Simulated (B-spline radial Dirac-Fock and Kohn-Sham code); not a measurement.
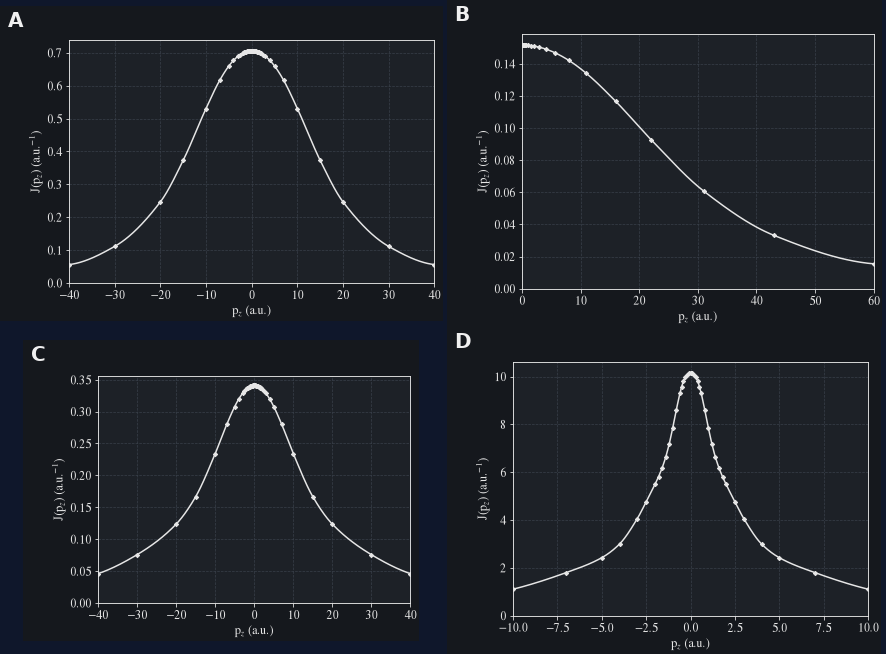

The panels show the same kind of result for Am⁸⁰⁺, Np²⁺, Np⁶⁵⁺ and U⁸²⁺, in another order; all are free and in their ground configurations. The total Compton profile J(pz). (Panels may differ in axes and broadening.) Method: the impulse approximation on the Dirac–Fock momentum density (average of configuration) (computed with a B-spline radial code).

> Which panel belongs to which species?

A is Np⁶⁵⁺ (J(0) = 0.706); B is U⁸²⁺ (J(0) = 0.152); C is Am⁸⁰⁺ (J(0) = 0.341); D is Np²⁺ (J(0) = 10.2).
